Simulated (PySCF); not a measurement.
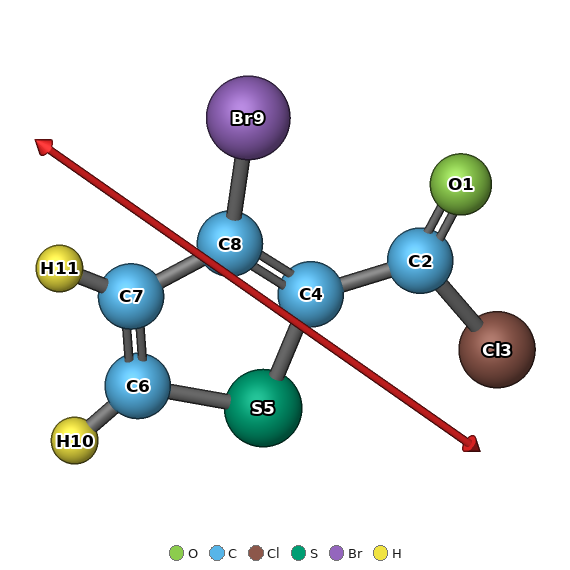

The double arrow shows the direction of the transition dipole to excited singlet state 2 (its length means nothing). The computed structure is the end point of a GFN2-xTB optimisation. No frequency run is at hand to confirm it as a minimum. Method: TDDFT CAM-B3LYP/def2-SVPD, vertical, gas phase, core orbitals frozen in the response (PySCF 2.14.0).

**How is the transition polarised?**

In the molecular plane, nearly parallel to the C4–C8 bond.

**Where does the transition lie, and how strong is it?**

4.62 eV (268 nm), oscillator strength 0.18, mainly HOMO → LUMO (weight 0.97); transition dipole 3.18 D.

The geometry is semi-empirical. Around Br such bond lengths and angles can be off by a tenth of an ångström or more and by several degrees, and values that hang on the shape move with them.

The TDDFT CAM-B3LYP/def2-SVPD run behind this (11 atoms in its input) took 2.9 min (wall time) on one thread (processor not recorded).
